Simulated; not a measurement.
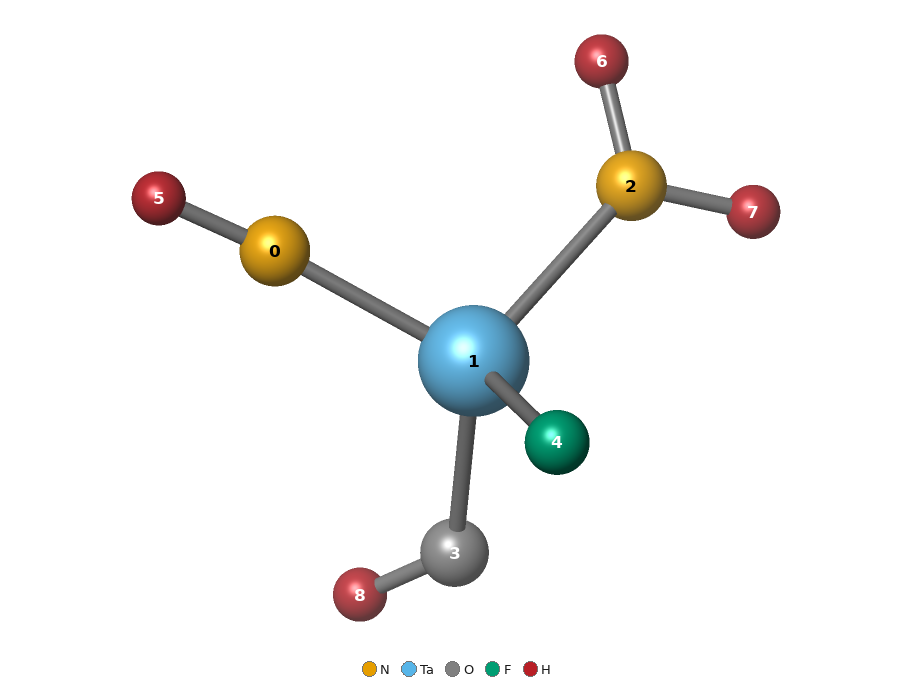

The structure as it stands in the input. Atoms are numbered from 0, in the order of the input.

Input:

```yaml
crystal:
  periodic: [false, false, false]
  atoms:
    - {symbol: N, position_ang: [0.435933, 1.352637, -0.961793]}
    - {symbol: Ta, position_ang: [-0.057934, 0.322484, 0.384091]}
    - {symbol: N, position_ang: [0.882765, -1.383978, 0.058373]}
    - {symbol: O, position_ang: [-1.945335, 0.035626, 0.389809]}
    - {symbol: F, position_ang: [0.444744, 1.058586, 2.059254]}
    - {symbol: H, position_ang: [0.700895, 2.034461, -1.651414]}
    - {symbol: H, position_ang: [1.527604, -1.567080, -0.693387]}
    - {symbol: H, position_ang: [0.733862, -2.219418, 0.607282]}
    - {symbol: H, position_ang: [-2.634232, 0.320381, -0.209215]}
basis:
  gaussian: {orbitals: def2-SVP}
hamiltonian: {xc: {name: PBE}}
md: {timestep: 1 fs, n_steps: 20, ensemble: nvt_langevin, temperature: 700, initial_velocities: maxwell_boltzmann, friction: 0.01, seed: 928}
```

Command:

```sh
dft run in.yaml --threads 4 --pin off --events-out ev --progress --plain --max-ram 10444MiB
```

What the program printed (its end):

```
mean field -9352.40790006 eV, -343.6946510375 hartree, gradient 2.7e-5 eV, S^2 0.000000; 1 other end points of the search recorded, 0 dependent functions left out
the calculation of the forces begins
reference -9352.40796413 eV, -343.6946533919 hartree; 24, 24 occupied and 84, 84 virtual orbitals, 1171 factors
md step    20: t =    20.00 fs  T =   464.2 K  F+E_penalty+E_count = -9352.40790006 eV  E_kin = 0.540043 eV  (33 SCF iters)
Total energy: -9352.40796413 eV, -343.6946533919 hartree
Atom 0 at     0.605029     1.310303    -0.968696 Å, force    -0.237201    -0.577509     0.697369 eV/Å
Atom 1 at    -0.052032     0.293763     0.366151 Å, force     0.345017     0.888096     1.311504 eV/Å
Atom 2 at     0.889362    -1.520350     0.004731 Å, force    -0.942560     2.353235     0.631680 eV/Å
Atom 3 at    -2.008863     0.156810     0.467447 Å, force     0.256989    -0.107543    -1.128189 eV/Å
Atom 4 at     0.348803     1.201431     2.093264 Å, force    -0.115187    -1.090918    -1.568975 eV/Å
Atom 5 at     1.184312     2.019233    -1.429982 Å, force    -0.273296    -0.027867    -0.154038 eV/Å
Atom 6 at     1.172402    -1.617975    -0.956267 Å, force     0.514457    -0.368462    -0.743244 eV/Å
Atom 7 at     0.323819    -2.301842     0.286942 Å, force    -0.300840    -1.098279     0.306373 eV/Å
Atom 8 at    -2.747276     0.263157    -0.188815 Å, force     0.752622     0.029248     0.647520 eV/Å
Dipole moment:    -0.259765    -0.340756    -0.550469 e Å
```

Self-consistency was reached.

Timing: the run behind this (9 atoms in its input) took 41 s on 4 threads of Arm Neoverse N1. The host was shared, so the time is rough. The program was a development build.
